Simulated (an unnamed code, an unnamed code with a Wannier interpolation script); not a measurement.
## G0W0 band structure of SiO2 (Stishovite)

G0W0 gives levels on a mesh alone; what do the bands of SiO2 (Stishovite) look like between the points?

Method: LDA, Wannier functions and G0W0, plane waves, PAW, in the unnamed code.

## Step 1: Starting point

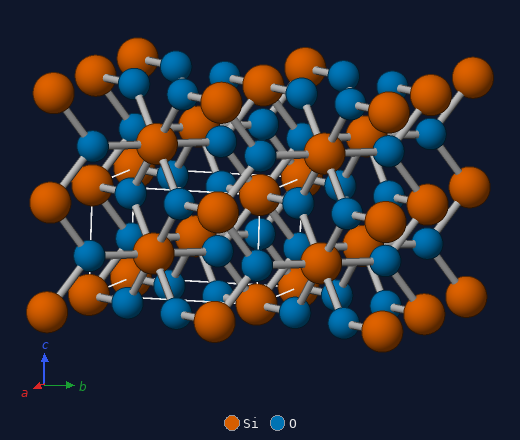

The cell as given, slightly off an axis (silicon orange, oxygen blue). 2×2×2 cells are drawn. Some periodic images of atoms are drawn too.

The cell and positions come from the Crystallography Open Database and are kept as given unless a step says otherwise.

## Step 2: LDA bands

The cheap functional maps the bands first; the places of the edges decide which points the dearer methods must see.

This step: DFT, LDA, plane waves, PAW; PAW set soft_1.

input.yaml reads:

```yaml
crystal:
  lattice:
    - [4.1773, 0.0, 0.0]
    - [0.0, 4.1773, 0.0]
    - [0.0, 0.0, 2.6652]
  atoms:
    - { symbol: Si, position: [0.0, 0.0, 0.0] }
    - { symbol: Si, position: [0.5, 0.5, 0.5] }
    - { symbol: O, position: [0.3059, 0.3059, 0.0] }
    - { symbol: O, position: [0.1941, 0.8059, 0.5] }
    - { symbol: O, position: [0.6941, 0.6941, 0.0] }
    - { symbol: O, position: [0.8059, 0.1941, 0.5] }
kpoints:
  mp_grid: { grid: [4, 4, 6] }
  band_path:
    path:
      - [[0.0, 0.0, 0.0], [0.0, 0.5, 0.0], [0.5, 0.5, 0.0], [0.0, 0.0, 0.0], [0.0, 0.0, 0.5], [0.0, 0.5, 0.5], [0.5, 0.5, 0.5], [0.0, 0.0, 0.5]]
      - [[0.0, 0.5, 0.0], [0.0, 0.5, 0.5]]
      - [[0.5, 0.5, 0.0], [0.5, 0.5, 0.5]]
    npoints: 10
hamiltonian:
  xc: lda
  pseudopotentials: { kind: paw, paw: { folder: soft_1 }, xc_functional: pbe }
scf:
  occupations: { method: fermi_dirac, width: 0.02 }
  n_extra_bands: 30
output:
  eigenvalues: true
  fatbands: true
  write_density: true
  write_potential: true
  elf: true
  volumetric_format: npy
```

On the command line:

```bash
> dft run input.yaml --threads 3 --pin off --max-ram 92160MiB --backend cuda --events-out ev --progress --plain --runs-dir out --devices 1 --max-vram 13GiB
```

Numbers of over 12 decimals in the logs are rounded to 6 here.

Log:

```text
scf.n_extra_bands = 30 over 16 filled bands (N_el = 32.0): the run solves 46 bands
GPUs: using 1 of 1 available (devices: 1).
Engine: dft, x86_64-unknown-linux-gnu
Pseudopotentials: kind: paw
Pseudopotential: Si, paw, valence charge 4, recommended cutoff 420 eV (normal), soft_1/Si.paw
Pseudopotential: O, paw, valence charge 6, recommended cutoff 420 eV (normal), soft_1/O.paw
Functional definition: SPW92
  exchange = slater_x
  correlation = pw_c
device memory: the entry about to start is reckoned to put 1.1 GiB on a device that reports 27.4 GiB free (of which the cap on the GPU budget leaves the run 13.0 GiB)
GPU FFT provider: cuFFT
GPU libraries: cuBLAS 13.8.2, cuFFT 12.4.0, cuSOLVER 12.3.4
Crystal: 6 atoms, lattice volume = 46.507 Å³
Basis set: ecut = 420 eV, 913 PW (Γ)
Bands: 46, of which v1, the nominal top of the filled ones, is band 16 counted from 1 (15 counted from 0)
Symmetry: 16 space group operations
Space group: P42/mnm (ITA 136), of the structure as read, at distance tolerance 3.6e-5 Å
k-points: 24 of 96
Non-local potential: Si, projectors of the file, l = 0: 2, l = 1: 2, l = 2: 1
Non-local potential: O, projectors of the file, l = 0: 2, l = 1: 2, l = 2: 1
PAW form: soft (Blöchl's): semilocal exchange-correlation on the pseudo side does not see the compensation charge
PAW frozen core: Si, regenerated for the run's functional, and the local potential with it (the file was generated under x = pbe(κ = 0.804, μ = 0.219515), c = pbe(β = 0.066725))
PAW frozen core: O, regenerated for the run's functional, and the local potential with it (the file was generated under x = pbe(κ = 0.804, μ = 0.219515), c = pbe(β = 0.066725))
PAW one-centre angular grid: Si, 110 points (default); XC on 64 Gauss nodes
PAW one-centre angular grid: O, 110 points (default); XC on 64 Gauss nodes
Initial density: superposition of atomic densities (chi_scale 0.1, normalization cell, long waves kept (reshape's long-wave potential 0.00 eV rms))
Initial wavefunctions: pseudopotential atomic-orbital guess
GPU buffer pool allocated for 16200 grid points (all kernels)
GPU transforms: local potential and band sums: pruned to the plane-wave sphere, on 27×27×18
Functional: x = slater, c = lda
SCF iter   1: F=—  HF=-3447.502016 eV  |F-HF|=—  |Δ(HF+E_count)|=         —  Δρ=1.38e-1  dr2=7.04e0  ethr=3.10e-3  ⟨swp⟩=5.4  Hψ=5173  notcnv=0  defer=338
preconditioner: auto → none  [insulator: Δε(μ)=6.739 eV  Ē_g=30.155 eV  σ=0.020 eV  W_gap=1.00  n_scr=10 (ndim 8)  ℏωp=30.8 eV  f_vac=0.000  D(μ)=0.00/eV (n_scr^D=0)  ε∞_Penn≈2.0]
SCF iter   2: F=—  HF=-3445.623923 eV  |F-HF|=—  |Δ(HF+E_count)|=    1.88e0  Δρ=4.77e-2  dr2=8.06e-1  ethr=3.10e-3  ⟨swp⟩=3.0  Hψ=1814  notcnv=0  defer=576
SCF iter   3: F=—  HF=-3445.442589 eV  |F-HF|=—  |Δ(HF+E_count)|=   1.81e-1  Δρ=8.03e-3  dr2=1.24e-2  ethr=2.52e-3  ⟨swp⟩=2.0  Hψ=950  notcnv=0  defer=576
SCF iter   4: F=—  HF=-3445.444056 eV  |F-HF|=—  |Δ(HF+E_count)|=   1.47e-3  Δρ=3.74e-4  dr2=2.37e-5  ethr=3.86e-5  ⟨swp⟩=2.1  Hψ=1472  notcnv=0  defer=576
SCF iter   5: F=—  HF=-3445.444207 eV  |F-HF|=—  |Δ(HF+E_count)|=   1.51e-4  Δρ=6.84e-5  dr2=5.47e-7  ethr=7.39e-8  ⟨swp⟩=2.0  Hψ=893  notcnv=0  defer=576
SCF iter   6: F=-3445.444206 eV  HF=-3445.444206 eV  |F-HF|=5.04e-9  |Δ(HF+E_count)|=   1.66e-7  Δρ=5.77e-6  dr2=7.88e-9  ethr=3.13e-10  ⟨swp⟩=10.8  Hψ=7008  notcnv=0
SCF 1 converged in 6 iterations: F = -3445.444206 eV  dr2 = 7.88e-9
[...]
device memory: the entry about to start is reckoned to put 2.8 GiB on a device that reports 35.1 GiB free (of which the cap on the GPU budget leaves the run 13.0 GiB)
NSCF: frozen V_eff on 93 k-points, pencils in batches of 32, up to order 204
SCF converged after 6 iterations
Free energy (F): -3445.444206 eV
Harris-Foulkes:  -3445.444206 eV  (|F-HF|=5.04e-9)
Internal energy: -3445.444206 eV  (E = F + TS)
E sigma→0 (E₀):  -3445.444206 eV
Fermi energy:    13.075953 eV
--- Per-component energies (eV) ---
  E_band       = 56.642073
  E_kinetic    = 783.341795
  E_local      = -1203.715306  (includes V_loc(G=0)·N_el)
  E_nonlocal   = 260.341584
  E_hartree    = 435.752402
  E_xc         = -399.942226
  E_vxc        = -467.041354  (∫ρ·V_xc dr)
  E_paw        = -1581.591500  (= ΣΔE_a)
  E_vpaw       = -187.792066  (= ΣTr[D̂ρ^β])
  E_aug_tail   = 0.003251  (compensation charges beyond the density's cutoff)
  E_ewald      = -1740.190554
  E_core_change = 0.556347  (= ΣΔE_core)
  E_smearing   = -0.000000  (= −TS)
  E_closure    = 0.000000  (closes the sum)
  Σ components = -3445.444206   (vs F -3445.444206, Δ=0.00e0)
--- Band table (eV; the first three rows and the last of 24) ---
  k-point 0: bands = [... 12 lower, 7.7218, 9.3633, 9.3633, 10.2649, 15.8870, 16.7498, 18.6193, 18.6193, ... 26 higher]
  k-point 1: bands = [... 12 lower, 6.6161, 9.0846, 9.0846, 9.9141, 16.9918, 18.5594, 20.0864, 20.0864, ... 26 higher]
  k-point 2: bands = [... 12 lower, 5.4369, 8.2552, 8.2552, 8.7956, 18.0971, 20.4375, 20.8384, 22.3976, ... 26 higher]
  k-point 23: bands = [... 12 lower, 8.4712, 8.4712, 8.6901, 8.6901, 17.3258, 17.3258, 21.0346, 21.0346, ... 26 higher]
```

Wall time 13 s (1 × NVIDIA H100 80GB HBM3 (shared by 6 runs) with 3 threads of AMD EPYC 7R13 (Zen 3), shared host); peak memory 0.89 GiB; 5 s of CPU time.

This step gave:

| Item | Value |
| --- | --- |
| filled bands | 16 |
| gap | 5.622 eV |
| valence top at | Γ |
| conduction bottom at | Γ |
| least direct gap | 5.622 eV |

The gap is direct, at Γ.

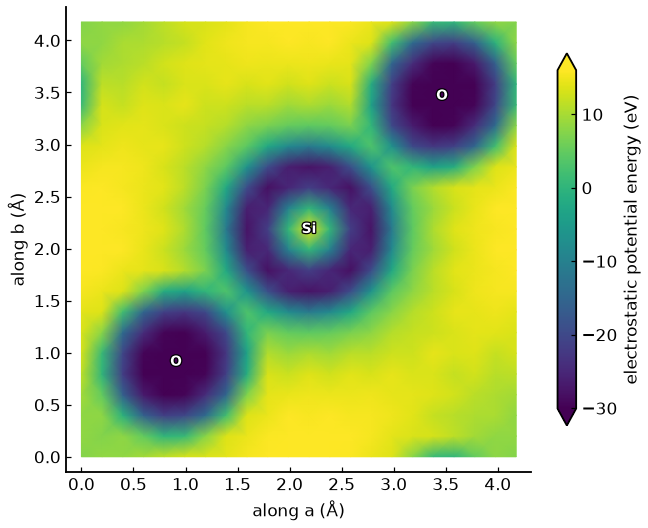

Electrostatic potential energy in the ab plane at fractional z = 0.000, with atoms of Si and O within 0.2 Å of it. With pseudopotentials it is smooth inside the atoms' cores, unlike the true potential. The map starts off the cell's origin, so that atoms lie inside it.

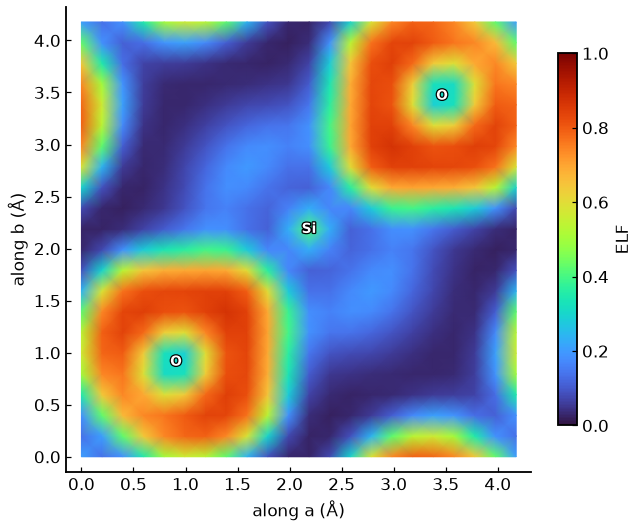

ELF in the ab plane at fractional z = 0.000, with atoms of Si and O within 0.2 Å of it. It is the smooth field of the valence electrons, not physical close to the nuclei. The map starts off the cell's origin, so that atoms lie inside it.

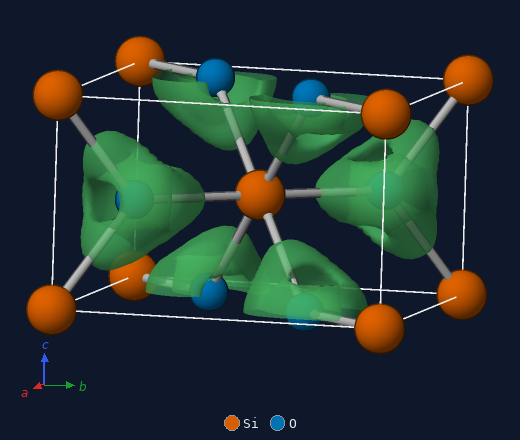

Surface of ELF = 0.79.

## Step 3: Wannier functions (O:2p Si:3s Si:3p) on 8×8×12

Localised functions give a small Hamiltonian that interpolates between mesh points at no cost.

This step: maximally localised Wannier functions, LDA, plane waves, PAW; PAW set soft_1.

input.yaml, the sections that differ from step 2:

```yaml
kpoints:
  mp_grid: { grid: [4, 4, 6] }
scf:
  occupations: { method: fixed }
  n_extra_bands: 30
output:
  wannier:
    kmesh: [8, 8, 12]
    projections:
      - { species: O, l: p, shell: 2 }
      - { species: Si, l: s, shell: 3 }
      - { species: Si, l: p, shell: 3 }
    minimise: true
    write_hr: true
    seedname: w
    conv_tol: 1.0e-06
    max_iter: 20000
    stability_check: false
    disentanglement:
      window: [-0.81, 28.4]
      frozen_window: [-0.81, 19.89]
      conv_tol: 1.0e-08
# crystal, hamiltonian: as in step 2
```

Log:

```text
[...]
GPUs: using 1 of 1 available (devices: 1).
[...]
GPU FFT provider: cuFFT
GPU libraries: cuBLAS 13.8.2, cuFFT 12.4.0, cuSOLVER 12.3.4
Crystal: 6 atoms, lattice volume = 46.507 Å³
Basis set: ecut = 420 eV, 913 PW (Γ)
Bands: 46, of which v1, the nominal top of the filled ones, is band 16 counted from 1 (15 counted from 0)
Symmetry: 16 space group operations
[...]
k-points: 24 of 96
[...]
GPU buffer pool allocated for 16200 grid points (all kernels)
[...]
SCF iter   1: F=—  HF=-3447.501984 eV  |F-HF|=—  |Δ(HF+E_count)|=         —  Δρ=1.38e-1  dr2=7.03e0  ethr=3.10e-3  ⟨swp⟩=4.1  Hψ=4216  notcnv=0  defer=650
[...]
SCF iter   7: F=-3445.444206 eV  HF=-3445.444206 eV  |F-HF|=2.70e-8  |Δ(HF+E_count)|=   2.42e-7  Δρ=1.32e-5  dr2=4.07e-8  ethr=3.13e-10  ⟨swp⟩=11.0  Hψ=7488  notcnv=0
SCF 1 converged in 7 iterations: F = -3445.444206 eV  dr2 = 4.07e-8
[...]
NSCF: frozen V_eff on 24 k-points, pencils in batches of 32, up to order 184
the band table was solved once the SCF had ended and its energy, with any forces and stress, was formed, with the checks that follow a solve (4188 applications of the Hamiltonian). They found nothing against the state; the energy, forces and stress were not computed again (output.eigenvalues in the input reference)
[...]
the Wannier pass solved 109 of the 768 points of its mesh, and has the states at the others by symmetry: states obtained by the crystal's operations at points that were solved too leave a residual of 2.67e-13 eV (read by the count's bands and the next), within 6.67e-6 eV
SCF converged after 7 iterations
Free energy (F): -3445.444206 eV
[...]
Internal energy: -3445.444206 eV  (E = F + TS)
E sigma→0 (E₀):  -3445.444206 eV
Fermi energy:    10.265053 eV
[...]
--- Band table (eV; the first three rows and the last of 24) ---
  k-point 0: bands = [... 12 lower, 7.7220, 9.3634, 9.3634, 10.2651, 15.8871, 16.7498, 18.6194, 18.6194, ... 26 higher]
  k-point 1: bands = [... 12 lower, 6.6162, 9.0847, 9.0847, 9.9142, 16.9919, 18.5595, 20.0864, 20.0864, ... 26 higher]
  k-point 2: bands = [... 12 lower, 5.4370, 8.2553, 8.2553, 8.7957, 18.0972, 20.4376, 20.8385, 22.3976, ... 26 higher]
  k-point 23: bands = [... 12 lower, 8.4713, 8.4713, 8.6902, 8.6902, 17.3259, 17.3259, 21.0346, 21.0346, ... 26 higher]
Wannier search: line search 1 of at most 20000: gauge-dependent spread (as the search counts it) 5.6665099 Å², largest recent change 2.8e-1 Å² against conv_tol 1.0e-6 Å², 0 stops escaped
```

Wall time 13 s (1 × NVIDIA H100 80GB HBM3 (shared by 6 runs) with 3 threads); peak memory 1.2 GiB.

This step gave:

* gauge-invariant spread: 22.28 Å²
* diagonal spread: 0.004020 Å²
* off-diagonal spread: 5.161 Å²
* total spread: 27.45 Å²
* least projectability: 0.1800
* localisation steps: 56
* disentanglement steps: 325
* r.m.s. interpolation error: 0.001183 eV
* r.m.s. error near the gap: 0.002078 eV

Near the gap the model misses directly solved bands by 2.1 meV r.m.s. and by 33 meV at most in the window tested. This tests the starting bands, not the corrections carried with them.

Wannier functions, by row:

```tsv
function	x (Å)	y (Å)	z (Å)	spread (Å²)	nearest atom	distance (Å)
1	1.264	1.264	0	0.784	O3	0.02
2	1.267	1.304	0	0.784	O3	0.028
3	1.304	1.267	0	0.784	O3	0.028
4	0.825	3.353	1.333	0.784	O4	0.02
5	0.822	3.392	1.333	0.784	O4	0.028
6	0.785	3.355	1.333	0.784	O4	0.028
7	2.913	2.913	0	0.784	O5	0.02
8	2.911	2.874	0	0.784	O5	0.028
9	2.874	2.911	0	0.784	O5	0.028
10	3.353	0.825	1.333	0.784	O6	0.02
11	3.355	0.785	1.333	0.784	O6	0.028
12	3.392	0.822	1.333	0.784	O6	0.028
13	0	0	0	1.901	Si1	0
14	2.089	2.089	1.333	1.901	Si2	0
15	0	0	0	3.075	Si1	0
16	0	0	0	2.022	Si1	0
17	0	0	0	2.022	Si1	0
18	2.089	2.089	1.333	3.075	Si2	0
19	2.089	2.089	1.333	2.022	Si2	0
20	2.089	2.089	1.333	2.022	Si2	0
```

Frozen up to 9.62 eV; above it the model need not follow the bands. Electronic bands along the path, in eV, zero at the valence-band top:

```tsv
point	band 13	band 14	band 15	band 16	band 17	band 18	band 19	band 20
Γ	-2.54	-0.90	-0.90	0.00	5.62	6.48	8.35	8.35
X	-2.71	-2.71	-1.08	-1.08	7.63	7.63	8.91	8.91
M	-2.72	-2.72	-2.32	-2.32	7.30	7.30	9.89	9.89
Γ	-2.54	-0.90	-0.90	0.00	5.62	6.48	8.35	8.35
Z	-3.16	-3.16	-2.72	-2.72	8.92	8.92	12.55	12.55
R	-2.32	-2.32	-1.80	-1.80	8.61	8.61	9.74	9.74
A	-1.79	-1.79	-1.57	-1.57	7.06	7.06	11.18	11.18
Z	-3.16	-3.16	-2.72	-2.72	8.92	8.92	12.55	12.55
jump to X	-2.71	-2.71	-1.08	-1.08	7.63	7.63	8.91	8.91
R	-2.32	-2.32	-1.80	-1.80	8.61	8.61	9.74	9.74
jump to M	-2.72	-2.72	-2.32	-2.32	7.30	7.30	9.89	9.89
A	-1.79	-1.79	-1.57	-1.57	7.06	7.06	11.18	11.18
```

The same for Kohn-Sham, solved directly:

```tsv
point	band 13	band 14	band 15	band 16	band 17	band 18	band 19	band 20
Γ	-2.54	-0.90	-0.90	0.00	5.62	6.48	8.35	8.35
X	-2.71	-2.71	-1.08	-1.08	7.63	7.63	8.91	8.91
M	-2.72	-2.72	-2.32	-2.32	7.30	7.30	9.89	9.89
Γ	-2.54	-0.90	-0.90	0.00	5.62	6.48	8.35	8.35
Z	-3.16	-3.16	-2.72	-2.72	8.92	8.92	12.41	12.41
R	-2.32	-2.32	-1.80	-1.80	8.61	8.61	9.72	9.72
A	-1.79	-1.79	-1.57	-1.57	7.06	7.06	10.77	10.77
Z	-3.16	-3.16	-2.72	-2.72	8.92	8.92	12.41	12.41
X	-2.71	-2.71	-1.08	-1.08	7.63	7.63	8.91	8.91
R	-2.32	-2.32	-1.80	-1.80	8.61	8.61	9.72	9.72
M	-2.72	-2.72	-2.32	-2.32	7.30	7.30	9.89	9.89
A	-1.79	-1.79	-1.57	-1.57	7.06	7.06	10.77	10.77
```

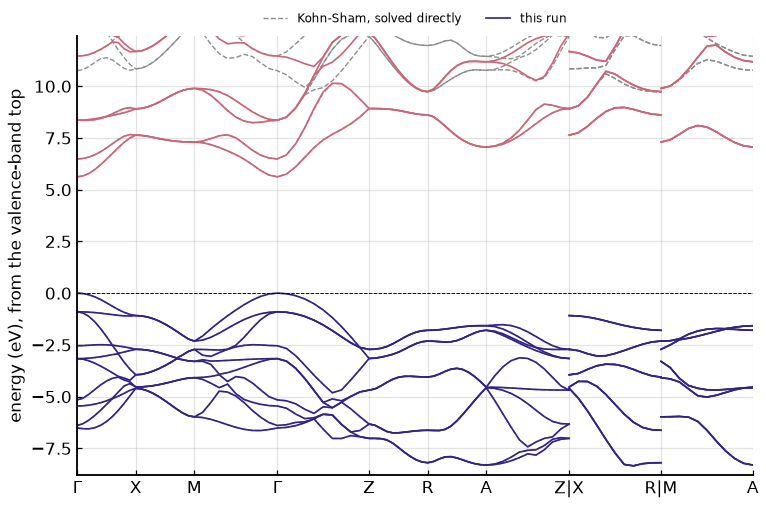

Electronic bands along the path; lines of filled and empty bands in two colours; dashed: Kohn-Sham, solved directly.

## Step 4: G0W0 at every point of the mesh: 4×4×6 mesh, 213 empty bands, screening to 160 eV, PAW set soft_1 files

Now the one-shot GW correction: screening in the RPA, then the self-energy of the levels asked for.

This step: G0W0 on LDA, plane waves, PAW; PAW set soft_1.

input.yaml, the sections that differ from step 3:

```yaml
scf:
  occupations: { method: fixed }
gw:
  n_empty_bands: 213
  ecut_chi: 160.0
  qp_bands: [v12, c4]
  screening: { model: contour_deformation }
# crystal, kpoints, hamiltonian: as in step 3
# output: removed
```

Log:

```text
GPUs: using 1 of 1 available (devices: 1).
[...]
GPU FFT provider: cuFFT
GPU libraries: cuBLAS 13.8.2, cuFFT 12.4.0, cuSOLVER 12.3.4
Crystal: 6 atoms, lattice volume = 46.507 Å³
Basis set: ecut = 420 eV, 913 PW (Γ)
Bands: 22, of which v1, the nominal top of the filled ones, is band 16 counted from 1 (15 counted from 0)
Symmetry: 16 space group operations
[...]
k-points: 24 of 96
[...]
GPU buffer pool allocated for 16200 grid points (all kernels)
[...]
SCF iter   1: F=—  HF=-3447.501197 eV  |F-HF|=—  |Δ(HF+E_count)|=         —  Δρ=1.38e-1  dr2=7.05e0  ethr=3.10e-3  ⟨swp⟩=4.2  Hψ=2376  notcnv=0  defer=95
[...]
SCF iter   7: F=-3445.444206 eV  HF=-3445.444206 eV  |F-HF|=3.47e-8  |Δ(HF+E_count)|=   2.29e-7  Δρ=1.41e-5  dr2=4.68e-8  ethr=3.13e-10  ⟨swp⟩=9.5  Hψ=2282  notcnv=0
SCF 1 converged in 7 iterations: F = -3445.444206 eV  dr2 = 4.68e-8
[...]
NSCF: frozen V_eff on 24 k-points
G₀W₀ screening: q 1/24
[... further progress lines ...]
SCF converged after 7 iterations
Free energy (F): -3445.444206 eV
[...]
Internal energy: -3445.444206 eV  (E = F + TS)
E sigma→0 (E₀):  -3445.444206 eV
Fermi energy:    10.265063 eV
[...]
--- Band table (eV; the first three rows and the last of 24) ---
  k-point 0: bands = [... 12 lower, 7.7220, 9.3634, 9.3634, 10.2651, 15.8871, 16.7498, 18.6194, 18.6194, ... 2 higher]
  k-point 1: bands = [... 12 lower, 6.6162, 9.0847, 9.0847, 9.9142, 16.9918, 18.5595, 20.0864, 20.0864, ... 2 higher]
  k-point 2: bands = [... 12 lower, 5.4370, 8.2553, 8.2553, 8.7957, 18.0972, 20.4376, 20.8385, 22.3976, ... 2 higher]
  k-point 23: bands = [... 12 lower, 8.4713, 8.4713, 8.6902, 8.6902, 17.3258, 17.3258, 21.0346, 21.0346, ... 2 higher]
--- G₀W₀: contour deformation, 6 samples at zero and on the imaginary axis and 3 off it, 96 q-points, 213 empty bands' worth ---
  eigenvalues of the whole cell's RPA ε∞ on this k-mesh (on a slab, of 1 + 4πα/V) = 3.2835, 3.2835, 3.4520; static W/v taken at q = 0 is 0.299229
  bands read: the sum over 229 bands ends inside a degenerate multiplet in 16 slots, whose members it reads at an even weight; the widest, k=0: bands 229 to 230 (counted from 1) at 1/2 each
    ik  band        ε_KS         Σx   Σc(E_QP)       V_xc       Z   E_QP_lin       E_QP  E_QP is
     0     5     -0.6585   -26.2368     5.8425   -18.6507  0.7661    -2.4176    -2.4022  root
     0     6      3.7469   -25.4162     4.8645   -18.9324  0.7963     2.1034     2.1276  root
     0     7      3.7469   -25.4162     4.8645   -18.9324  0.7963     2.1034     2.1276  root
     0     8      3.8686   -23.9324     5.4022   -16.8039  0.7840     2.1084     2.1423  root
     0     9      4.8108   -25.9917     4.5059   -19.9709  0.8064     3.2792     3.2959  root
     0    10      5.1067   -25.8548     4.3327   -20.1331  0.8096     3.7044     3.7178  root
     0    11      7.1004   -26.6065     4.1560   -21.1702  0.8134     5.8104     5.8201  root
     0    12      7.1004   -26.6065     4.1560   -21.1702  0.8134     5.8104     5.8201  root
     0    13      7.7220   -27.0322     3.9988   -21.8102  0.8164     6.4904     6.4987  root
     0    14      9.3634   -27.7190     4.3762   -22.1749  0.8123     8.1877     8.1955  root
     0    15      9.3634   -27.7190     4.3762   -22.1749  0.8123     8.1877     8.1955  root
     0    16     10.2651   -28.1766     4.6423   -22.3568  0.8098     9.0795     9.0875  root
     0    17     15.8871   -13.9757    -4.5033   -20.1910  0.8430    17.6114    17.5990  root
     0    18     16.7498    -7.7890    -4.6918   -14.1467  0.8609    18.4276    18.4156  root
[...]
23    16      8.6902   -27.3377     4.8511   -21.1295  0.8058     7.3209     7.3331  root
    23    17     17.3258   -11.8955    -4.7321   -18.5505  0.8464    19.2655    19.2487  root
    23    18     17.3258   -11.8955    -4.7321   -18.5505  0.8464    19.2655    19.2487  root
    23    19     21.0346    -8.5529    -5.0197   -15.3106  0.8487    22.7886    22.7726  root
    23    20     21.0346    -8.5529    -5.0197   -15.3106  0.8487    22.7886    22.7726  root
```

Wall time 29 s (1 × NVIDIA H100 80GB HBM3 (shared by 6 runs) with 3 threads); peak memory 1.2 GiB; 46 s of CPU time.

Numbers from this step:

```yaml
bands_summed: 229
rpa_eps_infinity_on_this_mesh_eigenvalues: 3.284, 3.284, 3.452
plane_waves_in_the_screening_matrix: 209
q_points_in_the_mesh: 96
g0w0_gap_on_the_mesh: 8.511 eV
k_of_the_valence_top: 0, 0, 0
k_of_the_conduction_bottom: 0, 0, 0
starting_gap_on_the_mesh: 5.622 eV
z_at_the_valence_top: 0.8098
z_at_the_conduction_bottom: 0.8430
least_direct_g0w0_gap_on_the_computed_points: 8.511 eV
```

The gap on the mesh goes from 5.62 eV to 8.51 eV, a correction of +2.89 eV. Between the two edge states, bare exchange in place of the xc potential would open the gap by 12.04 eV, and correlation takes back 9.15 eV.

(Continued in part 2 of 2.)

[Paths, hosts, dates, memory and timing lines, banners, echoed tables and standing remarks are left out of the program output.]

[Logs are printed without paths, hosts, clocks, repeated set-up lines and the standing remarks that a program may print on its own settings, such as how far it seeks lower states.]

[Runs of the session that timed out or met a known fault of the program may be left out.]

[Hosts, paths, dates, database ids (printed as entryN), source tags and the programs' standing remarks are cut or masked in the printed files.]
